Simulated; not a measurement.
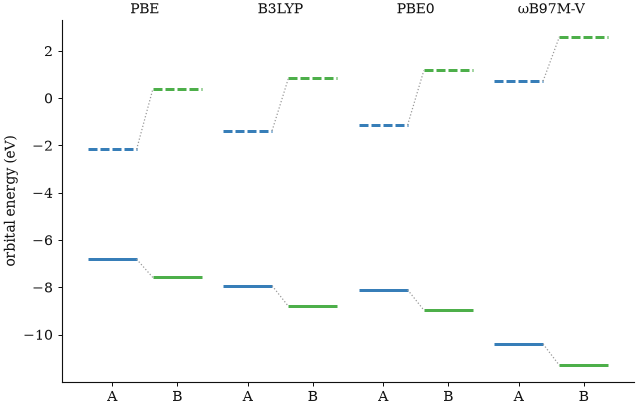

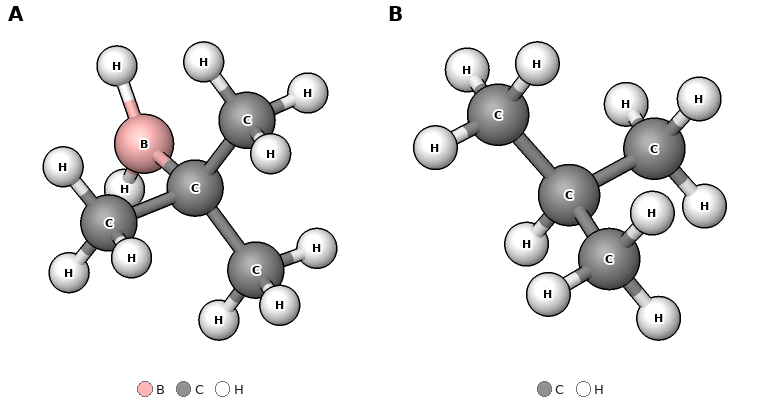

One change: A, C₄H₁₁B (SMILES BC(C)(C)C), becomes B, C₄H₁₀ (SMILES CC(C)C). BH₂ on C is replaced by H. HOMO (solid) and LUMO (dashed) computed in def2-TZVPP at PBE0-D4/def2-TZVP geometries, both minima by their frequencies, gas phase. Empty levels above zero depend strongly on the basis.

What does the change do to HOMO and LUMO?

Answer. PBE: the HOMO falls by 0.78 eV, the LUMO rises by 2.55 eV, and the separation goes from 4.64 to 7.97 eV. B3LYP: the HOMO falls by 0.87 eV, the LUMO rises by 2.21 eV, and the separation goes from 6.55 to 9.63 eV. PBE0: the HOMO falls by 0.86 eV, the LUMO rises by 2.31 eV, and the separation goes from 6.97 to 10.14 eV. ωB97M-V: the HOMO falls by 0.90 eV, the LUMO rises by 1.87 eV, and the separation goes from 11.12 to 13.89 eV.

Do the functionals agree on the effect?

Answer. They agree on the direction for both levels; the HOMO shift lies between −0.90 and −0.78 eV and the LUMO shift between 1.87 and 2.55 eV, while the separations themselves differ by up to 6.5 eV between functionals.
